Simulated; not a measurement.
# Gaps and forces of fluorite-type ZrO2, displaced supercell (96 atoms) up the ladder of functionals, part 4 of 4

What does exact exchange change in fluorite-type ZrO2, displaced supercell (96 atoms)?

Kohn-Sham DFT, PBE, PAW (set soft_2), plane waves.

The cell: 32 Zr and 64 O. Sampling is at Γ alone, for a cell whose shortest periodic width is 10 Å.

So far. Step 8 (Functional B3LYP): Forces differ from the reference by 165 meV/Å r.m.s., 8.4 % of their size; the pressure by +0.58 GPa and the gap by +1.7 eV. It took 7 min and 22 cycles; the reference's time can't be set against it, since the two runs asked for unlike analyses. Step 9 (Other settings): Forces differ from the reference by 48 meV/Å r.m.s., 2.5 % of their size; the pressure by +1.2 GPa and the gap by +0.14 eV.

### Step 11. What the reference run shows (continued)

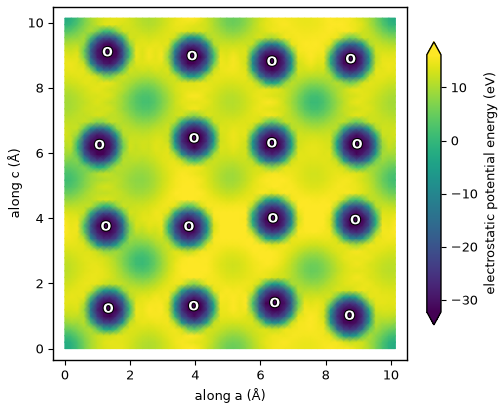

Electrostatic potential energy in the ac plane at fractional y = 0.109, with atoms of O within 0.2 Å of it. With pseudopotentials it is smooth inside the atoms' cores, unlike the true potential.

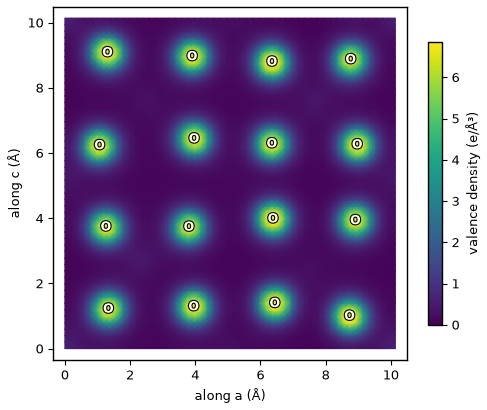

Valence density in the ac plane at fractional y = 0.109, with atoms of O within 0.2 Å of it. It is the smooth field of the valence electrons, not physical close to the nuclei.

Mean Löwdin charges: O -0.67, Zr +1.45 e (they miss 0.45 % of the electrons, so they add up to more than the cell's charge). The largest share in the top eV of filled states is O p (94 % of the projected weight), and in the lowest eV of empty states Zr d (88 % of the projected weight).

### Step 12. Local order

These statistics describe the geometry on which the runs were made.

Density 6.28 g/cm³, 10.86 Å³ an atom.

Pair distribution functions g(r), in bins of 0.2 Å:

```
r (Å)  total   O-O  O-Zr  Zr-Zr
 1.80   0.05  0.00  0.12   0.00
 2.00   1.07  0.00  2.40   0.00
 2.20   2.99  0.40  6.32   0.00
 2.40   1.86  2.27  1.92   0.00
 2.60   1.21  2.70  0.03   0.00
 2.80   0.29  0.66  0.00   0.00
 3.00   0.02  0.05  0.00   0.00
 3.20   0.08  0.12  0.00   0.23
 3.40   0.98  1.48  0.00   2.96
 3.60   2.29  3.42  0.00   6.87
 3.80   0.70  0.98  0.07   2.06
 4.00   0.89  0.08  1.92   0.00
 4.20   2.51  0.77  4.88   0.00
 4.40   1.42  1.34  1.84   0.00
 4.60   0.28  0.52  0.11   0.00
 4.80   0.12  0.21  0.00   0.28
 5.00   0.48  0.73  0.00   1.42
 5.20   0.51  0.56  0.26   1.27
 5.40   1.09  0.61  1.84   0.06
 5.60   2.21  2.42  2.58   0.00
 5.80   0.96  1.72  0.43   0.07
 6.00   0.62  1.06  0.01   1.35
 6.20   1.51  2.11  0.06   4.88
 6.40   1.12  0.97  1.14   1.66
 6.60   1.22  0.04  2.69   0.11
 6.80   0.42  0.04  0.88   0.05
 7.00   0.30  0.41  0.03   0.95
 7.20   0.71  0.88  0.35   1.50
```

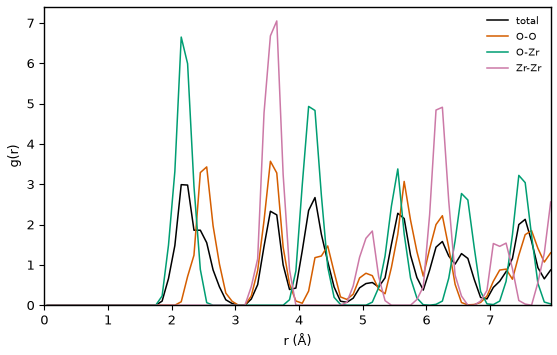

Pair distribution functions.

Bonds by pair of elements; cutoffs follow the first minimum of g(r), held within bounds set by covalent radii, and pairs that aren't listed don't count as bonded:

| pair A-B | cutoff (Å) | bonds | mean length (Å) | spread (Å) | shortest (Å) | B about A | A about B |
| --- | --- | --- | --- | --- | --- | --- | --- |
| O-Zr | 2.83 | 256 | 2.20 | 0.123 | 1.88 | 4 | 8 |

How many atoms have how many bonded neighbours:

| element | mean | 4 | 8 |
| --- | --- | --- | --- |
| O | 4 | 64 | 0 |
| Zr | 8 | 0 | 32 |

For some of the pairs, g(r) has its first main peak near 2.52 Å (O-O), 2.19 Å (O-Zr) and 3.61 Å (Zr-Zr). With the cutoffs above, all O atoms have 4 and all Zr atoms have 8 bonded neighbours.

A closer look about Zr13, which bears the longest force: 13 atoms, nearest first, numbered in the order of the input, with positions taken from that point.

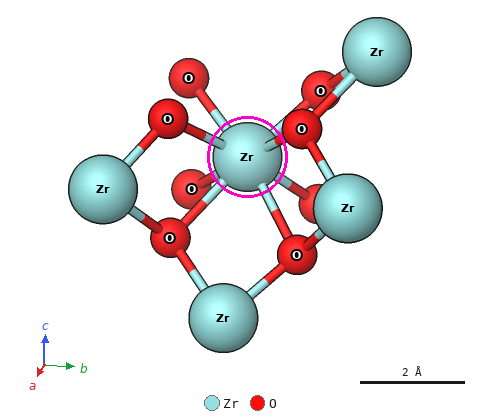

The atoms of the table, within 3.4 Å (arrows a, b, c point along x, y, z); some may hide others; the central atom is ringed.

```
atom      x      y      z  distance (Å)  bonds  Löwdin charge (e)     Fx     Fy  Fz (eV/Å)
Zr13   0.00   0.00   0.00          0.00      8               1.41  -4.06  -4.57      -4.64
 O14   1.04   1.22   1.04          1.91      4              -0.61   4.21   0.87       3.10
 O66  -1.19   1.20   1.06          2.00      4              -0.62  -2.19   1.12       2.66
 O56  -1.25   1.22  -1.26          2.15      4              -0.71   0.44   0.74      -2.36
 O45   1.28  -1.36   1.08          2.16      4              -0.65  -1.02   2.54       2.62
 O95  -1.27  -1.41   1.05          2.16      4              -0.70   0.70   1.11       2.36
 O29   1.11  -1.26  -1.39          2.18      4              -0.63   1.54   0.85       2.02
 O75  -1.38  -1.30  -1.25          2.27      4              -0.73   0.18  -0.97      -2.45
 O12   1.24   1.24  -1.46          2.28      4              -0.61  -1.07   1.06       2.22
Zr22   2.27   2.37  -0.06          3.28      8               1.46   5.10   1.76      -3.82
Zr16  -0.06   2.44   2.35          3.39      8               1.45  -2.02   1.11       3.97
 Zr7   2.33   0.03  -2.50          3.41      8               1.43   4.64  -1.76      -2.81
Zr46   2.47  -2.38  -0.05          3.43      8               1.45   1.96  -2.81      -3.41
```

The column of bonds counts only the pairs O-Zr within 2.83 Å; other neighbours, such as metal atoms beside each other in a compound, aren't counted, and periodic images can show an atom twice.

### Step 13. Summary of results

```json
{"free energy per atom": "-1774.3804 eV/atom", "density": "6.28 g/cm³", "pressure": "14.59 GPa", "r.m.s. force component": "1.954 eV/Å", "gap (highest filled to lowest empty level)": "1.955 eV", "wall time of the 8 DFT runs": "24 min"}
```

In words: In order of size, the gap is 1.87 eV (LDA), 1.90 eV (PBEsol), 1.95 eV (PBE), 2.29 eV (r2SCAN), 3.32 eV (HSE06), 3.67 eV (B3LYP) and 4.08 eV (PBE0). Among the changes of functional, dispersion, potentials or spin set against this reference that can be judged, functional B3LYP moves the forces most, by 165 meV/Å r.m.s. (8.4 %). Left aside here: hamiltonian.hubbard.double_counting = "fll" and hamiltonian.hubbard.sites = [{"species": "Zr", "l": "d", "u_eff": 1.0}] (48 meV/Å). The gap changes by +1.36 eV with HSE06.

Between filled and empty levels lie 1.95 eV at Γ alone; the mesh holds the band edges only if they fold onto it, so the gap at this level can be narrower or closed, while semilocal functionals tend to narrow gaps against experiment. With the cutoffs above, all O atoms have 4 and all Zr atoms have 8 bonded neighbours.

**Limits.** The geometry was built by rule, was displaced at random and isn't relaxed at this level: its force components are 2.0 eV/Å r.m.s. The pressure of 15 GPa belongs to a cell and atoms that aren't relaxed at this level.

Measured cost of this study's runs, whether or not they are used above (SCF and DOS, ZrO2, 96 atoms, k-mesh 1×1×1), all on 4 threads of Arm Neoverse V1, shared host:

| level | cutoff | wall time |
| --- | --- | --- |
| PBE | 420 eV | 34 s |
| HSE06 | 420 eV | 7.1 min |
| r2SCAN | 500 eV | 54 s |
| LDA | 420 eV | 27 s |
| PBE0 | 420 eV | 7 min |
| PBEsol | 420 eV | 26 s |
| B3LYP | 420 eV | 7 min |
| PBE+U | 420 eV | 33 s |

[Logs are printed without paths, hosts, clocks, repeated set-up lines and the standing remarks that a program may print on its own settings, such as how far it seeks lower states.]

[Hosts, paths, dates, database ids (printed as entryN), source tags and the programs' standing remarks are cut or masked in the printed files.]
